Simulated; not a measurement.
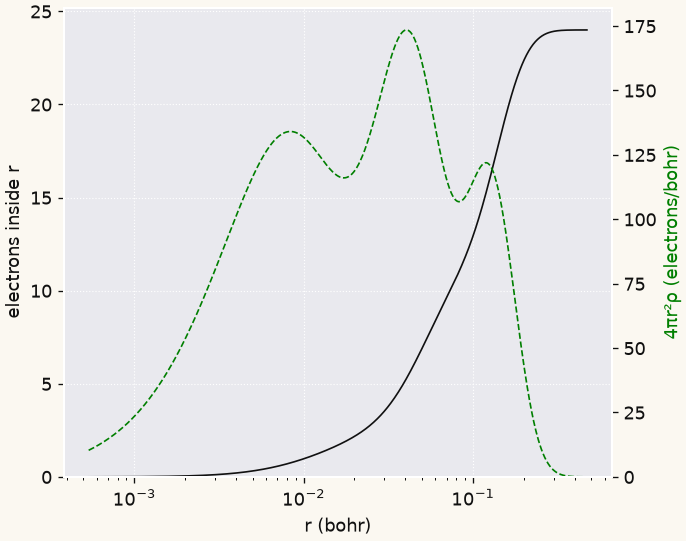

System: the Np⁶⁹⁺ ion, configuration [Ar] 3d6 (high spin). All numbers are computed, not measured: scalar-relativistic Kohn-Sham, exchange-only LDA, spin-polarised, spherical densities, point nucleus (the in-house radial solver).

The plot shows the number of electrons inside radius r (solid) and the radial density 4πr²ρ (dashed).

Q: What does the plot show?

Answer: The count levels off at 24 electrons. Half of them lie within 0.0919 bohr, 90 % within 0.185 bohr and 99 % within 0.265 bohr. The radial density has minima at 0.0173 and 0.0831 bohr, where the count stands at 1.9 and 11.1; these part the shells that the density resolves.

Timing: the run behind this needed 0.14 s of wall time on one thread (processor not recorded).
